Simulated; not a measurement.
# Polarity and tunnelling in TaN/SiC/NbB2, part 4 of 7

Wanted: the change of resistance of TaN/SiC/NbB2 with the barrier's polarity. The lower electrode is TaN rock salt(111), the upper one NbB2 AlB2(0001); the barrier is SiC wurtzite(0001) (whole bilayers). In the first transport cell, after relaxation, the nearest pair of electrode and barrier is Ta–C at 2.15 Å, along the normal, at the lower face and Nb–C at 2.67 Å, along the normal, at the upper one. All share a net of side 3.125 Å, which strains the lower electrode by +0.0 %, the upper one by +0.5 % and the barrier by +1.1 %, against typed lattice constants near PBE's. The first steps treat the bulk electrodes alone.

PBE DFT, plane waves, PAW files (the session's first sound run).

So far, transmission at the Fermi level (a spin, zone mean): step 5 (the open system: T(E), polarity C face on the lower …) 0.0146.

## 6. Conductance on a fine mesh, polarity C face on the lower electrode, gap between the electrodes 12.38 Å

Level of this step: PBE DFT, plane waves, PAW files; ballistic transmission by layer matching between semi-infinite leads.

The conductance needs T(E) within ten thermal energies of the Fermi level, on steps under 1.5 kT, and a finer mesh (30×30), since the current can rest on few wavevectors.

Contents of input.yaml:

```yaml
crystal:
  lattice:
    - [3.125, 0.0, 0.0]
    - [-1.5625, 2.7063293868, 0.0]
    - [0.0, 0.0, 67.3769018436]
  atoms:
    - { symbol: Ta, position: [0.33333333, 0.66666667, 0.1038931712] }
    - { symbol: "N", position: [0.66666667, 0.33333333, 0.1227877109] }
    - { symbol: Ta, position: [0.0, 0.0, 0.1416822505] }
    - { symbol: "N", position: [0.33333333, 0.66666667, 0.1605767901] }
    - { symbol: Ta, position: [0.66666667, 0.33333333, 0.1794713297] }
    - { symbol: "N", position: [0.0, 0.0, 0.1983658694] }
    - { symbol: Ta, position: [0.33333333, 0.66666667, 0.217260409] }
    - { symbol: "N", position: [0.66666667, 0.33333333, 0.2361549486] }
    - { symbol: Ta, position: [0.0, 0.0, 0.2550494883] }
    - { symbol: "N", position: [0.33333333, 0.66666667, 0.2739440279] }
    - { symbol: Ta, position: [0.66666667, 0.33333333, 0.2928385675] }
    - { symbol: "N", position: [0.0, 0.0, 0.3117331071] }
    - { symbol: Ta, position: [0.33333333, 0.66666667, 0.3306276468] }
    - { symbol: "N", position: [0.66666667, 0.33333333, 0.3495221864] }
    - { symbol: Ta, position: [0.0, 0.0, 0.369261845] }
    - { symbol: C, position: [0.0, 0.0, 0.4012276138] }
    - { symbol: Si, position: [0.33333333, 0.66666667, 0.4092930233] }
    - { symbol: C, position: [0.33333333, 0.66666667, 0.4383903837] }
    - { symbol: Si, position: [0.0, 0.0, 0.4469304883] }
    - { symbol: C, position: [0.0, 0.0, 0.4758643057] }
    - { symbol: Si, position: [0.33333333, 0.66666667, 0.4844328933] }
    - { symbol: C, position: [0.33333333, 0.66666667, 0.5132831988] }
    - { symbol: Si, position: [0.0, 0.0, 0.5221832437] }
    - { symbol: Nb, position: [0.33333333, 0.66666667, 0.5529458132] }
    - { symbol: B, position: [0.66666667, 0.33333333, 0.5761615997] }
    - { symbol: B, position: [0.0, 0.0, 0.5761615997] }
    - { symbol: Nb, position: [0.33333333, 0.66666667, 0.6007727711] }
    - { symbol: B, position: [0.66666667, 0.33333333, 0.6253839426] }
    - { symbol: B, position: [0.0, 0.0, 0.6253839426] }
    - { symbol: Nb, position: [0.33333333, 0.66666667, 0.6499951141] }
    - { symbol: B, position: [0.66666667, 0.33333333, 0.6746062856] }
    - { symbol: B, position: [0.0, 0.0, 0.6746062856] }
    - { symbol: Nb, position: [0.33333333, 0.66666667, 0.699217457] }
    - { symbol: B, position: [0.66666667, 0.33333333, 0.7238286285] }
    - { symbol: B, position: [0.0, 0.0, 0.7238286285] }
    - { symbol: Nb, position: [0.33333333, 0.66666667, 0.7484398] }
    - { symbol: B, position: [0.66666667, 0.33333333, 0.7730509714] }
    - { symbol: B, position: [0.0, 0.0, 0.7730509714] }
    - { symbol: Nb, position: [0.33333333, 0.66666667, 0.7976621429] }
    - { symbol: B, position: [0.66666667, 0.33333333, 0.8222733144] }
    - { symbol: B, position: [0.0, 0.0, 0.8222733144] }
    - { symbol: Nb, position: [0.33333333, 0.66666667, 0.8468844858] }
    - { symbol: B, position: [0.66666667, 0.33333333, 0.8714956573] }
    - { symbol: B, position: [0.0, 0.0, 0.8714956573] }
    - { symbol: Nb, position: [0.33333333, 0.66666667, 0.8961068288] }
kpoints:
  mp_grid: { grid: [12, 12, 1] }
scf:
  occupations: { method: fermi_dirac, width: 0.1 }
  max_iter: 150
hamiltonian:
  xc: pbe
output:
  transmission:
    kmesh: [30, 30]
    e_range: [-0.26, 0.27]
    de: 0.0375
    leads: [[6, 8], [33, 36]]
```

On the command line:

```sh
$ dft run input.yaml --threads 4 --pin off --max-ram 10240MiB --backend cpu --events-out ev --progress --plain --runs-dir out
```

Numbers of over 12 decimals in the logs are rounded to 6 here.

The program printed:

```text
[...]
Crystal: 45 atoms, lattice volume = 569.825 Å³
Basis set: ecut = 420 eV, 11037 PW (Γ)
Bands: 204, of which v1, the nominal top of the filled ones, is band 159 counted from 1 (158 counted from 0)
Symmetry: 6 space group operations
[...]
k-points: 19 of 144 (time reversal used)
[...]
SCF iter   1: F=—  HF=-124320.249778 eV  |F-HF|=—  |Δ(HF+E_count)|=         —  Δρ=1.01e-2  dr2=2.10e2  ethr=1.77e-3  ⟨swp⟩=8.2  Hψ=19351  notcnv=0  defer=15
[...]
SCF iter  10: F=-124319.775709 eV  HF=-124319.775709 eV  |F-HF|=3.61e-9  |Δ(HF+E_count)|=   7.77e-9  Δρ=1.09e-6  dr2=1.27e-8  ethr=3.15e-11  ⟨swp⟩=13.8  Hψ=12575  notcnv=0
SCF 1 converged in 10 iterations: F = -124319.775709 eV  dr2 = 1.27e-8
[...]
transmission: 504 of 5005 steps passed
transmission: 1003 of 5005 steps passed
[...]
transmission: 5005 of 5005 steps passed
SCF converged after 10 iterations
Free energy (F): -124319.775709 eV
[...]
Internal energy: -124319.234184 eV  (E = F + TS)
E sigma→0 (E₀):  -124319.504946 eV
Entropy (-TS):   -0.541525 eV (-12.034 meV/atom)
Fermi energy:    13.854045 eV
[...]
--- Band table (eV; the first three rows and the last of 19) ---
  k-point 0: bands = [... 155 lower, 12.8388, 12.8635, 12.8635, 12.9050, 13.0571, 13.1507, 13.1507, 13.3496, ... 41 higher]
  k-point 1: bands = [... 155 lower, 12.8849, 12.9089, 13.0372, 13.0669, 13.1454, 13.1762, 13.2568, 13.3461, ... 41 higher]
  k-point 2: bands = [... 155 lower, 13.1694, 13.2125, 13.3246, 13.3723, 13.5003, 13.5785, 13.5851, 13.6795, ... 41 higher]
  k-point 18: bands = [... 155 lower, 13.6196, 13.9622, 14.0814, 14.0873, 14.3213, 14.3631, 14.4957, 14.5909, ... 41 higher]
--- Transmission ---
  basis      : 73 plane waves across, 55 finite elements along
  points     : 91, standing for a mesh of 30 x 30
  filling    : by the input's occupations and mesh, since the crystals that have channels conduct as metals do. If one of these is a semiconductor, that mesh has misplaced its level
[...]
filled         : 15.1 meV under the level at which it is neutral
    channels       : 1.846667e0 a spin
    conductance    : 1.6785e15 S/m² at 300 K; may be off by some 0.0 % by where its bands' edges are placed, 3.3 % from the k-mesh, 0.0 % from the distance to neutral
    slowest decay  : 0.0251 /Å at (0.3333, 0.3333)
[...]
filled         : 7.8 meV under the level at which it is neutral
    channels       : 1.345556e0 a spin
[...]
slowest decay  : 0.0337 /Å at (0.3333, 0.3333)
  junction   : crystal 0 to crystal 1, 17.06 to 46.86 Å
    transmission   : 9.380330e-3 a spin
    conductance    : 7.4560e12 S/m² at 300 K (6.9031e12 on every other point, 7.4950e12 on every other energy)
    error estimate : 0.5 % from the energy spacing and 0.1 % from band edges of the leads and from resonances (wavevectors taken as independent; lower de), 21.6 % from the k-mesh, 48.4 % from the steps of its leads' Hamiltonians or their offsets (lay more layers), 0.2 % from the distance to neutral
    resistance     : 1.3342e-1 Ω µm² beyond half of each lead's own
```

Run time: 3.7 min. Hardware: 4 threads of Arm Neoverse V2, shared host; peak memory 3.5 GiB.

This step gave:

```yaml
transmission_at_the_fermi_level_a_spin_zone_mean: 0.009380
channels_of_the_lower_lead: 1.847
channels_of_the_upper_lead: 1.346
ballistic_conductance_of_the_lower_lead: 1.68e15 S/m²
ballistic_conductance_of_the_upper_lead: 1.23e15 S/m²
junction_conductance: 7.46e12 S/m²
error_estimates_by_source_in_the_log_s_order: 0.5, 0.1, 21.6, 48.4, 0.2 %
resistance_area_product_beyond_the_leads: 0.1334 Ω um²
```

One spin. Table of transmission, zone mean by energy, zero at the Fermi level:

```
energy (eV)  transmission, zone mean
     -0.260                  0.00640
     -0.223                  0.00602
     -0.185                  0.00763
     -0.147                  0.00741
     -0.110                  0.00883
     -0.072                  0.00833
     -0.035                  0.00721
      0.003                  0.00938
      0.040                  0.00748
      0.077                  0.00774
      0.115                  0.00625
      0.152                  0.00646
      0.190                  0.00488
      0.228                  0.00452
      0.265                  0.00530
```

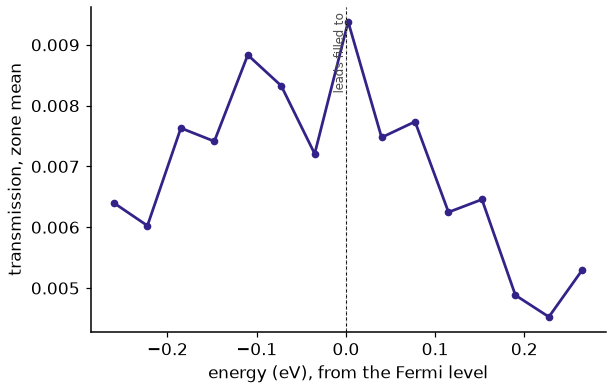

Transmission, zone mean, plotted against energy.

One spin. Open channels, zone mean against energy, zero at the Fermi level:

```
energy (eV)  lower lead  upper lead
     -0.260        1.83        1.15
     -0.223        1.84        1.16
     -0.185        1.87        1.23
     -0.147        1.83        1.25
     -0.110        1.88        1.31
     -0.072        1.81        1.32
     -0.035        1.83        1.33
      0.003        1.85        1.35
      0.040        1.85        1.37
      0.077        1.81        1.38
      0.115        1.82        1.40
      0.152        1.88        1.46
      0.190        1.86        1.43
      0.228        1.86        1.52
      0.265        1.87        1.56
```

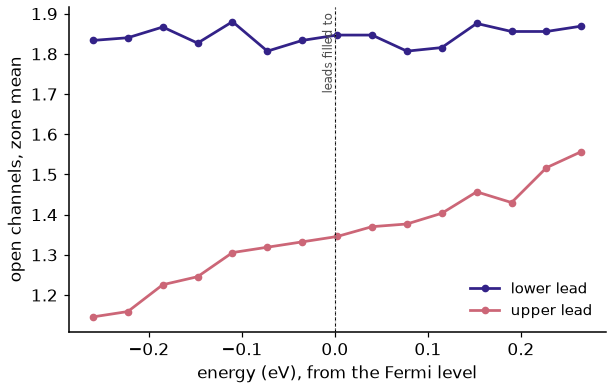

Open channels, zone mean against energy.

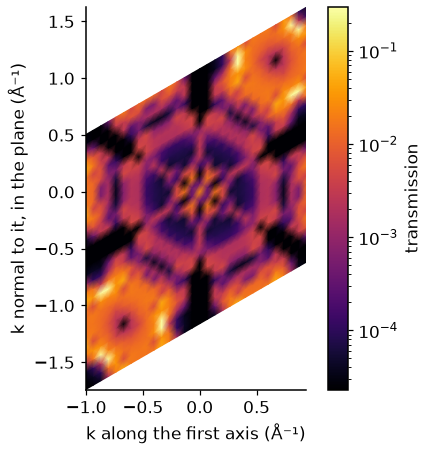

Transmission over k1 and k2. At 0.0025 eV from the Fermi level; zeros and values more than six decades under the largest are shown at that floor.

G = 7.5e12 S/m² (1/G = 0.134 Ω µm²). The largest error estimate is 48 %, from the leads' potential steps. In the worse lead the potential repeats within 21 meV, which the program lets pass, though it still puts 48 % of error on the junction's conductance through them. By hand, Landauer's formula with T at one energy: G = (e²/h) ΣT / A = 3.874e-5 S × 0.0188 / 8.457 Å² = 8.6e12 S/m², with T summed over both spins. The printed value averages T over the Fermi window and is 0.87 times this.

(Continued in part 5 of 7.)

[Logs are printed without paths, hosts, clocks, repeated set-up lines and the standing remarks that a program may print on its own settings, such as how far it seeks lower states.]

[Hosts, paths, dates, database ids (printed as entryN), source tags and the programs' standing remarks are cut or masked in the printed files.]
